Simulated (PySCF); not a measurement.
**C₄H₅FSi (SMILES FC1=C[SiH2]C=C1): density, localisation and related maps**

```xyz
11

F     2.6174    0.0108    0.3215
C     1.2792   -0.0452    0.1570
C     0.5878   -1.1847    0.0929
Si   -1.2257   -0.7374   -0.1406
C    -0.7592    1.0953   -0.1174
C     0.5619    1.2157    0.0448
H     1.0596   -2.1475    0.1694
H    -2.0634   -1.1258    0.9932
H    -1.7616   -1.1738   -1.4293
H    -1.4040    1.9523   -0.2131
H     1.1134    2.1429    0.0957
```

Geometry: GFN2-xTB.

Level of theory: PBE0/pcSseg-1, SCF density, gas phase, non-relativistic (PySCF).

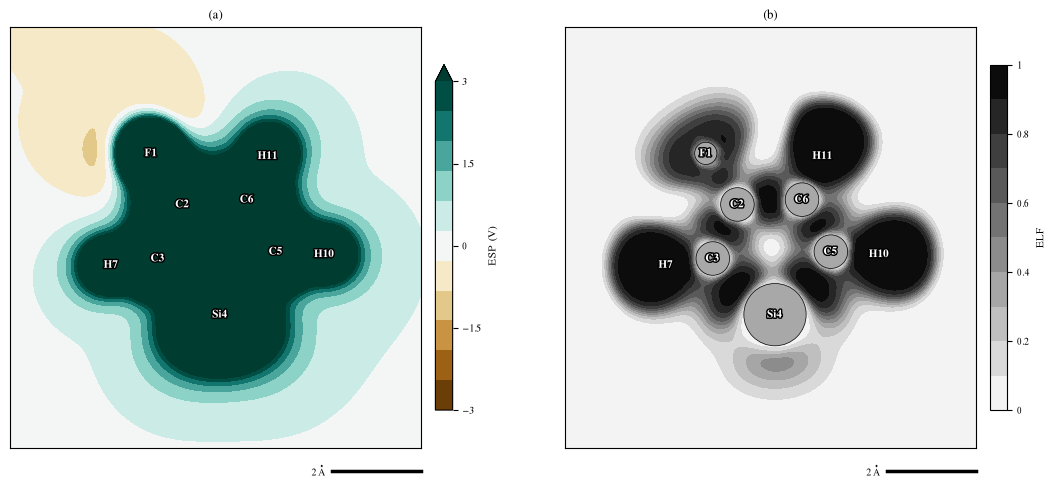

Figure 1. (a) electrostatic potential; (b) electron localisation function on the plane of atoms Si4, C5 and H10. Grey discs cover the atomic cores in the ELF map.

**What does the map show?**

The plane passes through F, C, Si and H nuclei. C–C (1.33 Å): the ELF peaks at about 0.90 between the atoms; a multiple bond. C–F (1.35 Å): the ELF peaks at about 0.85 between the atoms: a polar covalent bond. C–Si (1.88 Å): the ELF peaks at about 0.95 between the atoms (a shared electron pair). C–H (1.07 Å): the ELF climbs to about 1 towards the hydrogen, as it does in any bond to H (a covalent bond by its length). C–C (1.45 Å): the ELF peaks at about 0.95 between the atoms (a covalent bond). The ELF also peaks beside F1, away from the bonds: lone-pair regions. In this plane, outside the dense part of the molecule, the potential is most negative (−0.9 V) near F1.

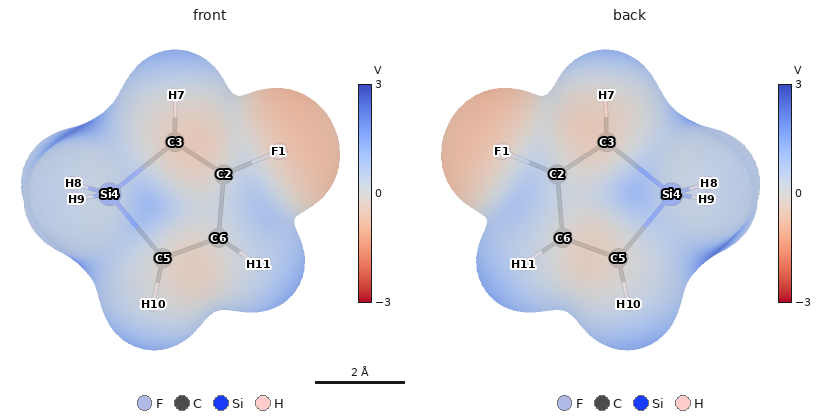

Figure 2. The molecular electrostatic potential painted on the density surface at 0.004 e/bohr³, seen from the front and from behind; the colour scale runs from red (negative) to blue (positive).

**Where is the surface potential most negative and most positive?**

The most negative region (about −0.9 V) lies over F1, the most positive (about +2.2 V) over Si4.

**How polar is the molecule by this calculation?**

Its dipole moment is 1.62 D.

Run time: the PBE0/pcSseg-1 NMR shielding run behind this (11 atoms in its input) took 41 s of wall time on one thread of AMD EPYC, with a peak memory of 0.63 GiB. The host was shared with other jobs, which can slow a run.
